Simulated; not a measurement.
## 1T-MnSe2 bilayer (AA) in a perpendicular field

Wanted: the out-of-plane response of the 1T-MnSe2 bilayer (AA). A positive field points along +c.

Method: plane-wave DFT, LDA, built-in PAW.

## Step 1: The structure

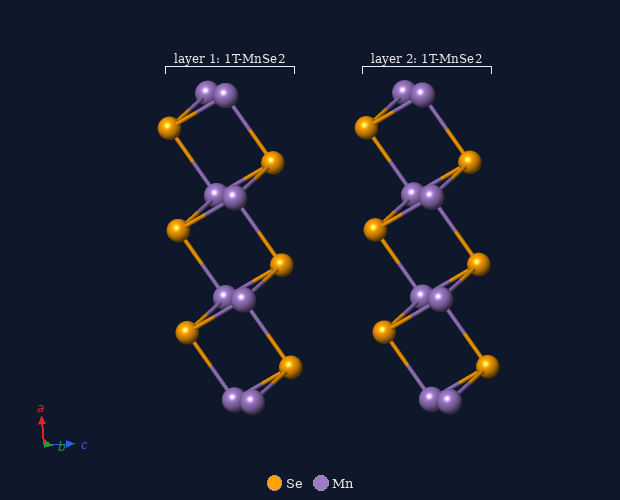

The cell as given, from the side, with the c axis across the page (selenium orange, manganese light purple). 3×1×1 cells are drawn. Some periodic images of atoms are drawn too.

The cell holds 6 atoms: 4 Se and 2 Mn. Cell: a = 3.490 Å, b = 3.490 Å, c = 48.621 Å, α = 90.0°, β = 90.0°, γ = 120.0°. Regions: layer 1: 1T-MnSe2, 3 atoms (2 Se and 1 Mn); layer 2: 1T-MnSe2, 3 atoms (2 Se and 1 Mn). Vacuum lies along c.

## Step 2: Relaxation

The starting cell is a guess, so the in-plane lattice and the atoms are relaxed first, with the slab cut off from its images along the normal.

input.yaml

```yaml
crystal:
  lattice:
    - [3.49, 0.0, 0.0]
    - [-1.745, 3.0224286592, 0.0]
    - [0.0, 0.0, 48.6212693255]
  atoms:
    - { symbol: Se, position: [0.6666666667, 0.3333333333, 0.4092859005] }
    - { symbol: Mn, position: [0.0, 0.0, 0.438703424], spin: 4.0 }
    - { symbol: Se, position: [0.3333333333, 0.6666666667, 0.4681209474] }
    - { symbol: Se, position: [0.6666666667, 0.3333333333, 0.5318790526] }
    - { symbol: Mn, position: [0.0, 0.0, 0.561296576], spin: -4.0 }
    - { symbol: Se, position: [0.3333333333, 0.6666666667, 0.5907140995] }
  periodic: [true, true, false]
magnetization:
  spin_polarized: true
kpoints:
  mp_grid: { grid: [12, 12, 1] }
hamiltonian:
  xc: lda
scf:
  occupations: { method: fermi_dirac, width: 0.05 }
  convergence: { dr2_threshold: 1.0e-09 }
relax:
  f_tol: 0.004
  max_steps: 90
  cell: {}
output:
  write_potential: true
  write_density: true
  volumetric_format: npy
```

Run with:

```console
dft run input.yaml --threads 4 --pin off --max-ram 12288MiB --backend cpu --events-out ev --progress --plain --runs-dir out
```

Numbers of over 12 decimals in the logs are rounded to 6 here.

The log of the run:

```text
Warning: relax.cell: scf.convergence.dr2_threshold = 1e-9 eV is looser than the 1.69376608145e-10 eV advised for a relaxation that steers and ends on the stress (1e-10 eV for each atom of the cell: 6, times the square of relax.cell.stress_2d_tol = 0.05 N/m over 18.8 Å (the atoms' height at the walk's start and 5 Å past either face), 2.657e-2 GPa, over a crystal's default 0.05). What an SCF threshold leaves in a stress goes as its square root, and in the free energy as the threshold itself, and one threshold admits the most on a small cell: [figures from the program's tests cut] Set scf.convergence.dr2_threshold to 1.69376608145e-10 eV or tighter. [rest of the remark cut]
Engine: dft, x86_64-unknown-linux-gnu
Pseudopotentials: kind: paw
Pseudopotential: Se, paw, valence charge 16, recommended cutoff 420 eV (normal), Se.paw
Pseudopotential: Mn, paw, valence charge 15, recommended cutoff 420 eV (normal), Mn.paw
Functional definition: SPW92
  exchange = slater_x
  correlation = pw_c
Crystal: 6 atoms, lattice volume = 512.871 Å³
Basis set: ecut = 420 eV, 10009 PW (Γ)
Bands: 62, of which v1, the nominal top of the filled ones, is band 47 counted from 1 (46 counted from 0)
Symmetry: 6 space group operations
Space group: P3m1 (ITA 156), of the structure as read, at distance tolerance 8.0e-5 Å
Magnetic group: BNS 164.87 (UNI 1317), of the structure as read, at distance tolerance 8.0e-5 Å
k-points: 19 of 144 (time reversal used)
Non-local potential: Se, projectors of the file, l = 0: 2, l = 1: 2, l = 2: 3, l = 3: 1
Non-local potential: Mn, projectors of the file, l = 0: 3, l = 1: 2, l = 2: 3, l = 3: 1
PAW form: soft (Blöchl's): semilocal exchange-correlation on the pseudo side does not see the compensation charge
PAW frozen core: Se, regenerated for the run's functional, and the local potential with it (the file was generated under x = pbe(κ = 0.804, μ = 0.219515), c = pbe(β = 0.066725))
PAW frozen core: Mn, regenerated for the run's functional, and the local potential with it (the file was generated under x = pbe(κ = 0.804, μ = 0.219515), c = pbe(β = 0.066725))
PAW one-centre angular grid: Se, 590 points (default); XC on 64 Gauss nodes
PAW one-centre angular grid: Mn, 590 points (default); XC on 64 Gauss nodes
Initial density: superposition of atomic densities (neutral atoms: chi_scale 0, normalization atom)
Starting moments: Σ|m| = 8 μB on 2 of 6 sites
Starting magnetic order: antiferromagnet; an inversion exchanges its spin sublattices: spin-degenerate at every k-point
Initial wavefunctions: pseudopotential atomic-orbital guess
Functional: x = slater, c = lda
iter 1 solved again at ethr=2.20e-3 eV; its pass at ethr=3.10e-3 eV (dr2=2.06e0 eV) is discarded
SCF iter   1: F=—  HF=-29217.305999 eV  |F-HF|=—  |Δ(HF+E_count)|=         —  Δρ=1.60e-2 (↑1.60e-2 ↓1.60e-2)  dr2=2.08e0  dr2_m=6.88e-1  M=0.000 μB ∫|m|=7.572 μB  β_m=0.30  ethr=2.20e-3  ⟨swp⟩=3.8  Hψ=17323  notcnv=0  defer=3
Mixer restart at iter 1: flushing history
preconditioner: auto → Resta (q_TF=auto, 2.056 Å⁻¹)  ε∞=2.1  [insulator: Δε(μ)=0.173 eV  Ē_g=9.787 eV  σ=0.050 eV  W_gap=0.62  n_scr=30 (ndim 8)  ℏωp=10.1 eV  f_vac=0.742  D(μ)=0.59/eV (n_scr^D=6)  ε∞_Penn≈2.1  vacuum switching on, ρ_ref=6.9e-3 e/Å³]
spin=Collinear: Resta preconditioning applied to the charge; magnetization (m = ρ↑ − ρ↓) channel mixes plain (no charge-response kernel on spin).
SCF iter   2: F=—  HF=-29216.439023 eV  |F-HF|=—  |Δ(HF+E_count)|=   8.67e-1  Δρ=8.60e-3 (↑8.60e-3 ↓8.59e-3)  dr2=7.01e-1  dr2_m=2.47e-1  M=-0.000 μB ∫|m|=7.538 μB  β_m=0.36  ethr=2.20e-3  ⟨swp⟩=3.7  Hψ=4520  notcnv=0  defer=20
preconditioner: auto → LDOS  [metal: Δε(μ)=0.068 eV  Ē_g=9.574 eV  σ=0.050 eV  W_gap=0.31  n_scr=30 (ndim 8)  ℏωp=10.1 eV  f_vac=0.742  D(μ)=1.69/eV (n_scr^D=10)]
spin=Collinear: LDOS preconditioning applied to the charge; magnetization (m = ρ↑ − ρ↓) channel mixes plain (no charge-response kernel on spin).
SCF iter   3: F=—  HF=-29216.865417 eV  |F-HF|=—  |Δ(HF+E_count)|=   4.26e-1  Δρ=6.94e-3 (↑6.93e-3 ↓6.94e-3)  dr2=1.01e-1  dr2_m=1.97e-1  M=-0.000 μB ∫|m|=7.347 μB  β_m=0.56  ethr=7.46e-4  ⟨swp⟩=3.5  Hψ=4283  notcnv=0  defer=206
SCF iter   4: F=—  HF=-29217.491350 eV  |F-HF|=—  |Δ(HF+E_count)|=         —  Δρ=8.43e-3 (↑8.43e-3 ↓8.42e-3)  dr2=4.37e-2  dr2_m=3.28e-1  M=0.000 μB ∫|m|=6.453 μB  β_m=0.56  ethr=1.08e-4  ⟨swp⟩=4.1  Hψ=5677  notcnv=0  defer=194
SCF iter   5: F=—  HF=-29217.506500 eV  |F-HF|=—  |Δ(HF+E_count)|=   1.51e-2  Δρ=3.43e-3 (↑3.43e-3 ↓3.43e-3)  dr2=8.15e-3  dr2_m=5.16e-2  M=0.000 μB ∫|m|=6.346 μB  β_m=0.70  ethr=4.65e-5  ⟨swp⟩=3.4  Hψ=4689  notcnv=0  defer=194
SCF iter   6: F=—  HF=-29217.512293 eV  |F-HF|=—  |Δ(HF+E_count)|=   5.79e-3  Δρ=9.47e-4 (↑9.47e-4 ↓9.43e-4)  dr2=2.35e-3  dr2_m=3.69e-3  M=0.000 μB ∫|m|=6.268 μB  β_m=0.72  ethr=8.67e-6  ⟨swp⟩=3.0  Hψ=5335  notcnv=0  defer=192
SCF iter   7: F=—  HF=-29217.512954 eV  |F-HF|=—  |Δ(HF+E_count)|=   6.61e-4  Δρ=2.16e-4 (↑2.12e-4 ↓2.16e-4)  dr2=2.71e-4  dr2_m=1.91e-4  M=-0.000 μB ∫|m|=6.244 μB  β_m=0.76  ethr=2.50e-6  ⟨swp⟩=3.6  Hψ=5080  notcnv=0  defer=192
SCF iter   8: F=—  HF=-29217.513061 eV  |F-HF|=—  |Δ(HF+E_count)|=   1.07e-4  Δρ=8.86e-5 (↑8.59e-5 ↓8.86e-5)  dr2=8.97e-6  dr2_m=3.43e-5  M=0.000 μB ∫|m|=6.238 μB  β_m=0.76  ethr=2.88e-7  ⟨swp⟩=2.7  Hψ=3756  notcnv=0  defer=192
SCF iter   9: F=—  HF=-29217.513074 eV  |F-HF|=—  |Δ(HF+E_count)|=   1.24e-5  Δρ=1.98e-5 (↑1.98e-5 ↓1.82e-5)  dr2=5.92e-7  dr2_m=1.57e-6  M=-0.000 μB ∫|m|=6.239 μB  β_m=0.70  ethr=9.54e-9  ⟨swp⟩=3.6  Hψ=5048  notcnv=0  defer=192
SCF iter  10: F=—  HF=-29217.513075 eV  |F-HF|=—  |Δ(HF+E_count)|=   1.29e-6  Δρ=2.99e-6 (↑2.60e-6 ↓2.99e-6)  dr2=3.32e-8  dr2_m=2.98e-8  M=0.000 μB ∫|m|=6.240 μB  β_m=0.74  ethr=6.30e-10  ⟨swp⟩=3.7  Hψ=5102  notcnv=0  defer=192
SCF iter  11: F=—  HF=-29217.513075 eV  |F-HF|=—  |Δ(HF+E_count)|=   1.56e-7  Δρ=1.06e-6 (↑5.94e-7 ↓1.06e-6)  dr2=2.30e-9  dr2_m=2.87e-9  M=-0.000 μB ∫|m|=6.240 μB  β_m=0.74  ethr=3.53e-11  ⟨swp⟩=4.2  Hψ=5029  notcnv=0  defer=192
SCF iter  12: F=—  HF=-29217.513075 eV  |F-HF|=—  |Δ(HF+E_count)|=   1.01e-9  Δρ=2.98e-7 (↑2.98e-7 ↓9.45e-8)  dr2=6.22e-10  dr2_m=1.20e-10  M=0.000 μB ∫|m|=6.240 μB  β_m=0.64  ethr=2.44e-12  ⟨swp⟩=3.1  Hψ=4886  notcnv=0  defer=192
iter 13 did not close the SCF: its close was put off for the exchange–correlation potential of the local minority spin (scf_convergence_deferred on its scf_iter line)
[...]
relax step   4: F+E_penalty+E_count = -29217.83871518 eV  Δ(F+E_penalty+E_count) = +1.574e-3 eV  max|allowed force component| = 1.268e-1 eV/Å  Δτ_max = 0.0318 Å  P = -0.041 N/m  Ω = 456.597 Å³  energy of the carried Pulay correction = +3.088e-3 eV  fix = [c, alpha, beta]  (10 SCF iters, rejected (line search))
[...]
relax step   5: F+E_penalty+E_count = -29217.84144950 eV  Δ(F+E_penalty+E_count) = -1.160e-3 eV  max|allowed force component| = 9.807e-3 eV/Å  Δτ_max = 0.0140 Å  P = +0.017 N/m  Ω = 458.625 Å³  energy of the carried Pulay correction = +2.970e-3 eV  fix = [c, alpha, beta]  reactions: c +0.000 N/m  (10 SCF iters, accepted)
[...]
relax step   6: F+E_penalty+E_count = -29217.84148483 eV  Δ(F+E_penalty+E_count) = -3.533e-5 eV  max|allowed force component| = 2.914e-3 eV/Å  Δτ_max = 0.0035 Å  P = +0.021 N/m  Ω = 458.345 Å³  energy of the carried Pulay correction = +2.987e-3 eV  fix = [c, alpha, beta]  reactions: c +0.000 N/m  (9 SCF iters, accepted)
Initial wavefunctions: pseudopotential atomic-orbital guess (no wavefunctions were taken with the density)
iter 1 solved again at ethr=6.50e-7 eV; its pass at ethr=3.10e-3 eV (dr2=6.11e-4 eV) is discarded
SCF iter   1: F=—  HF=-29217.839030 eV  |F-HF|=—  |Δ(HF+E_count)|=         —  Δρ=3.84e-5 (↑3.83e-5 ↓3.84e-5)  dr2=1.37e-5  dr2_m=1.26e-6  M=-0.000 μB ∫|m|=5.228 μB  β_m=0.65  ethr=6.50e-7  ⟨swp⟩=6.9  Hψ=22688  notcnv=0  defer=2
spin=Collinear: LDOS preconditioning applied to the charge; magnetization (m = ρ↑ − ρ↓) channel mixes plain (no charge-response kernel on spin).
SCF iter   2: F=—  HF=-29217.838934 eV  |F-HF|=—  |Δ(HF+E_count)|=   9.57e-5  Δρ=1.57e-5 (↑1.57e-5 ↓1.57e-5)  dr2=3.51e-6  dr2_m=8.74e-8  M=-0.000 μB ∫|m|=5.229 μB  β_m=0.51  ethr=1.46e-8  ⟨swp⟩=2.6  Hψ=4348  notcnv=0  defer=2
SCF iter   3: F=—  HF=-29217.838934 eV  |F-HF|=—  |Δ(HF+E_count)|=   3.34e-7  Δρ=7.13e-6 (↑7.12e-6 ↓7.13e-6)  dr2=4.34e-7  dr2_m=6.23e-8  M=-0.000 μB ∫|m|=5.229 μB  β_m=0.59  ethr=3.73e-9  ⟨swp⟩=3.1  Hψ=4991  notcnv=0  defer=2
SCF iter   4: F=—  HF=-29217.838934 eV  |F-HF|=—  |Δ(HF+E_count)|=   4.90e-7  Δρ=1.73e-6 (↑1.73e-6 ↓1.73e-6)  dr2=4.83e-9  dr2_m=7.93e-9  M=-0.000 μB ∫|m|=5.229 μB  β_m=0.67  ethr=4.62e-10  ⟨swp⟩=2.2  Hψ=2774  notcnv=0  defer=2
SCF iter   5: F=—  HF=-29217.838934 eV  |F-HF|=—  |Δ(HF+E_count)|=   1.53e-7  Δρ=4.34e-7 (↑4.34e-7 ↓4.28e-7)  dr2=1.82e-9  dr2_m=2.32e-10  M=-0.000 μB ∫|m|=5.229 μB  β_m=0.64  ethr=5.14e-12  ⟨swp⟩=3.9  Hψ=5225  notcnv=0  defer=2
SCF iter   6: F=—  HF=-29217.838934 eV  |F-HF|=—  |Δ(HF+E_count)|=   4.34e-9  Δρ=2.46e-7 (↑2.46e-7 ↓2.43e-7)  dr2=2.10e-10  dr2_m=1.70e-10  M=-0.000 μB ∫|m|=5.229 μB  β_m=0.56  ethr=1.93e-12  ⟨swp⟩=3.0  Hψ=4850  notcnv=0  defer=2
SCF iter   7: F=—  HF=-29217.838934 eV  |F-HF|=—  |Δ(HF+E_count)|=  4.95e-10  Δρ=1.87e-7 (↑1.84e-7 ↓1.87e-7)  dr2=1.25e-10  dr2_m=1.10e-10  M=-0.000 μB ∫|m|=5.229 μB  β_m=0.48  ethr=1.00e-12  ⟨swp⟩=2.1  Hψ=3232  notcnv=0  defer=2
SCF iter   8: F=-29217.838934 eV  HF=-29217.838934 eV  |F-HF|=6.33e-10  |Δ(HF+E_count)|=  2.11e-10  Δρ=9.32e-8 (↑9.24e-8 ↓9.32e-8)  dr2=1.25e-10  dr2_m=1.37e-11  M=-0.000 μB ∫|m|=5.229 μB  ethr=1.00e-12  ⟨swp⟩=16.0  Hψ=17687  notcnv=0
SCF 7 converged in 8 iterations: F = -29217.838934 eV  dr2 = 1.25e-10
relax step   7: F+E_penalty+E_count = -29217.83893428 eV  Δ(F+E_penalty+E_count) = +2.551e-3 eV  max|allowed force component| = 2.902e-3 eV/Å  Δτ_max = 0.0000 Å  P = +0.010 N/m  Ω = 458.345 Å³  fix = [c, alpha, beta]  reactions: c +0.000 N/m  stress off target by 1.01e-2 N/m on what of the cell is left free  SCF on the basis re-selected at this cell (its energy is not comparable with the rows above)  (8 SCF iters)
basis re-selected at this cell: Δ(F+E_penalty+E_count) = +2.551e-3 eV, ΔP = -0.011 N/m vs the last step (what re-selecting the basis moved, of the pressure what is left beyond the Pulay correction that the steps carried, after the strain that the cell walked since its last selection, with what the two solves' SCF thresholds leave and, on support functions, any second-order correction that the steps lacked; it is no m [...]
WARN: The output density's exchange-correlation potential varies sharply where the density is thin. Do not read a vacuum level from v_tot or v_xc, or from such a field of the output density. On a cell that repeats whose density bears no net charge and no dipole along the vacuum's axis use v_es (v_loc + v_h of the components); under efield.dipole_correction with no amplitude use v_es + v_field, which holds any externa [...]
SCF converged after 8 iterations
Magnetization: -0.0000 μB (47.0000 up, 47.0000 down)
Absolute magnetization: 5.2200 μB (∫|ρ↑−ρ↓|, with the PAW one-centre terms)
Spin contamination: 2.4538 ħ² per cell (⟨S²⟩ above its minimum at these occupations)
Per-site moments (μB) at R_I (Å): [(-0.044653, 0.992652), (2.291050, 0.982834), (-0.035161, 0.982834), (0.035161, 0.982834), (-2.291050, 0.982834), (0.044653, 0.992652)]
Free energy (F): -29217.838934 eV
Harris-Foulkes:  -29217.838934 eV  (|F-HF|=6.33e-10)
Internal energy: -29217.809139 eV  (E = F + TS)
E sigma→0 (E₀):  -29217.824036 eV
Entropy (-TS):   -0.029796 eV (-4.966 meV/atom)
Fermi energy:    -5.372357 eV
--- Per-component energies (eV) ---
  E_band       = -3509.390401
  E_kinetic    = 1093.660597
  E_local      = -738003.204435  (includes V_loc(G=0)·N_el)
  E_nonlocal   = -1861.679965
  E_hartree    = 367848.265596
  E_xc         = -643.692826
  E_vxc        = -689.107662  (∫ρ·V_xc dr)
  E_paw        = -9794.049631  (= ΣΔE_a)
  E_vpaw       = 254.411006  (= ΣTr[D̂ρ^β])
  E_aug_tail   = -0.002314  (compensation charges beyond the density's cutoff)
  E_ewald      = 352133.256486
  E_core_change = 9.637355  (= ΣΔE_core)
  E_smearing   = -0.029796  (= −TS)
  E_closure    = -0.000000  (closes the sum)
  Σ components = -29217.838934   (vs F -29217.838934, Δ=0.00e0)
--- Forces (eV/Å), atoms counted from 1 ---
  atom   1  Se    -0.00000000    -0.00000000    -0.00284327
  atom   2  Mn     0.00000000     0.00000000     0.00290146
  atom   3  Se     0.00000000     0.00000000    -0.00255923
  atom   4  Se    -0.00000000    -0.00000000     0.00255935
  atom   5  Mn    -0.00000000    -0.00000000    -0.00290167
  atom   6  Se     0.00000000    -0.00000000     0.00284340
  max |Σ_I F_I| component: 4.00e-8 eV/Å
--- 2D stress c σ (N/m, compression-positive) ---
        0.010066      -0.000000       0.000000
       -0.000000       0.010066       0.000000
        0.000000       0.000000       0.000000
  P = ½ c Tr σ = 0.0101 N/m
--- Band table (eV; the first three rows and the last of 38) ---
  k-point 0 ↑: bands = [... 43 lower, -5.4327, -5.4327, -4.8095, -4.6126, -4.6126, -4.4853, -4.4853, -2.6984, ... 11 higher]
  k-point 1 ↑: bands = [... 43 lower, -5.9307, -5.6896, -5.1834, -4.8779, -4.6276, -4.3549, -4.2972, -3.2571, ... 11 higher]
  k-point 2 ↑: bands = [... 43 lower, -6.1183, -6.1167, -5.5572, -5.2576, -4.8518, -4.3323, -4.1749, -3.9751, ... 11 higher]
  k-point 18 ↓: bands = [... 43 lower, -7.9435, -6.9047, -6.3738, -6.3158, -4.7144, -4.5460, -4.5026, -4.2192, ... 11 higher]
  the weakly bound empty levels are not read free of the cell's end (no_gap_told)
--- Relaxed structure (6 steps of the walk, 5 accepted, 1 SCFs on fresh bases) ---
  F+E_penalty+E_count = -29217.83893428 eV   max|allowed force component| = 2.902e-3 eV/Å   (the final SCF, on the basis selected at the relaxed cell)
  cell:  # Å, volume = 458.3452 Å³
    - [3.299270, -7.05842674922305e-18, 0]
    - [-1.649635, 2.857252, 0]
    - [0, 0, 48.6212693255]
  atoms:
    - { symbol: Se, position: [0.666667, 0.333333, 0.411043] }
    - { symbol: Mn, position: [3.99755482860331e-18, 0, 0.441288] }
    - { symbol: Se, position: [0.333333, 0.666667, 0.470725] }
    - { symbol: Se, position: [0.666667, 0.333333, 0.529275] }
    - { symbol: Mn, position: [-3.9975544240121984e-18, 0, 0.558712] }
    - { symbol: Se, position: [0.333333, 0.666667, 0.588957] }
```

Run time: 3.1 min. Hardware: 4 threads of Intel Xeon Platinum 8488C (Sapphire Rapids), shared host; peak memory 1.7 GiB.

Relaxation path:

| step | energy less that of the first step (eV) | largest force component (eV/Å) | volume (Å³) |
| --- | --- | --- | --- |
| 1 | 0.0000 | 0.6011 | 512.87 |
| 2 | -0.2816 | 0.2072 | 482.66 |
| 3 | -0.3272 | 0.0945 | 459.70 |
| 4 | -0.3256 | 0.1268 | 456.60 |
| 5 | -0.3284 | 0.0098 | 458.62 |
| 6 | -0.3284 | 0.0029 | 458.35 |
| 7* | -0.3259 | 0.0029 | 458.35 |

Relaxation steps marked * repeat the geometry before them on a plane-wave basis chosen anew for their cell, so energy and pressure can jump there. Relaxation step 4 was tried and not accepted.

The run keeps the 6 symmetry operations that it works with, so distortions that break them were not tested.

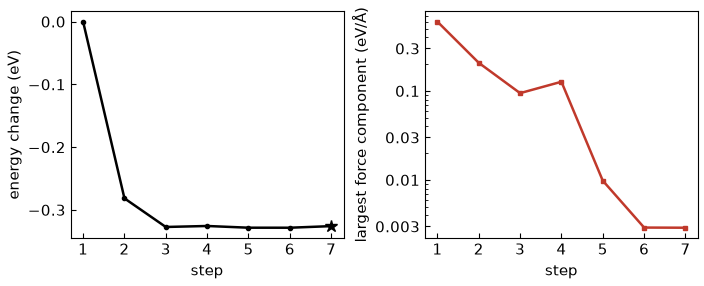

Energy and largest force along the relaxation. Stars mark steps on a basis chosen anew.

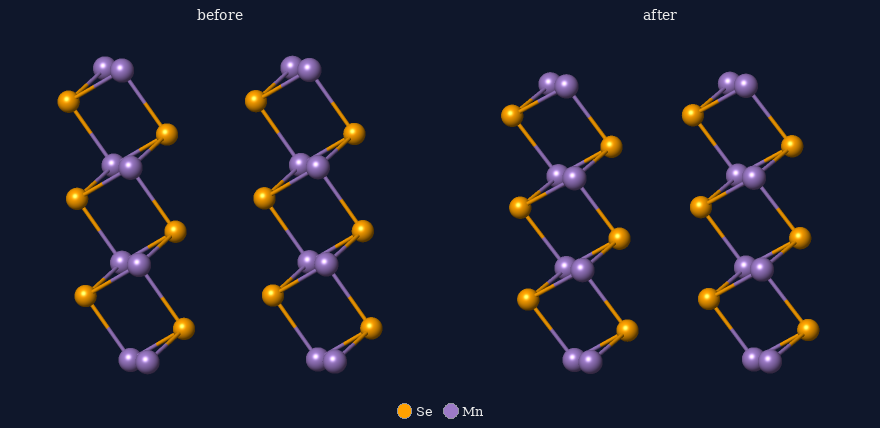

Before and after, at one scale.

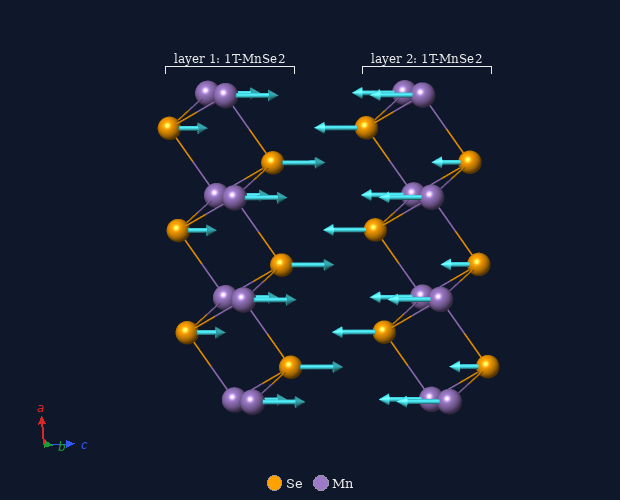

Displacements in the relaxation, exaggerated, measured against the changing cell; the longest in the cell stands for 0.13 Å. 3×1×1 cells are drawn. Some periodic images of atoms are drawn too.

| cell as run | before | after | change |
| --- | --- | --- | --- |
| a (Å) | 3.490 | 3.299 | -5.5 % |
| b (Å) | 3.490 | 3.299 | -5.5 % |

The atoms that moved most (Å, along periodic axes as changes of fractional coordinates times the final cell, across vacuum about the mean position):

| atom | dx | dy | dz | length |
| --- | --- | --- | --- | --- |
| Se4 | 0.000 | 0.000 | -0.127 | 0.127 |
| Se3 | 0.000 | 0.000 | 0.127 | 0.127 |
| Mn2 | 0.000 | 0.000 | 0.126 | 0.126 |
| Mn5 | 0.000 | 0.000 | -0.126 | 0.126 |
| Se6 | 0.000 | 0.000 | -0.085 | 0.085 |
| Se1 | 0.000 | 0.000 | 0.085 | 0.085 |

The relaxed structure:

```xyz
6
Lattice="3.2993 0.0000 0.0000 -1.6496 2.8573 0.0000 0.0000 0.0000 48.6213" Properties=species:S:1:pos:R:3
Se    1.6496    0.9524   19.9854
Mn    0.0000    0.0000   21.4560
Se    0.0000    1.9048   22.8872
Se    1.6496    0.9524   25.7340
Mn    0.0000    0.0000   27.1653
Se    0.0000    1.9048   28.6358
```

This step gave:

| Property | Result |
| --- | --- |
| energy at zero smearing | -29217.8240 eV |
| site moments | -0.04465, 2.291, -0.03516, 0.03516, -2.291, 0.04465 μB |

Site moment by atom:

| atom | site moment (μB) |
| --- | --- |
| Se1 | -0.04 |
| Mn2 | 2.29 |
| Se3 | -0.04 |
| Se4 | 0.04 |
| Mn5 | -2.29 |
| Se6 | 0.04 |

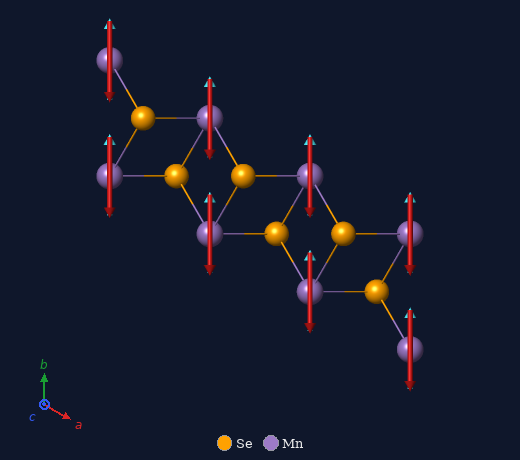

Site moment as arrows, the longest 2.29 μB. Up and down stand for the sign. Arrows give size and sign along the axis of quantisation, drawn up and down the page. The two directions have two colours. 3×1×1 cells are drawn. Some periodic images of atoms are drawn too.

The lattice constant a goes from 3.490 to 3.299 Å.

[end of part 1 of 4]

[Logs are printed without paths, hosts, clocks, repeated set-up lines and the standing remarks that a program may print on its own settings, such as how far it seeks lower states.]

[Hosts, paths, dates, database ids (printed as entryN), source tags and the programs' standing remarks are cut or masked in the printed files.]

[Maps of the electrostatic potential energy from the program leave out the sawtooth potential of an applied field or a dipole correction, so their vacuum need not be flat; planar profiles and work functions include it.]
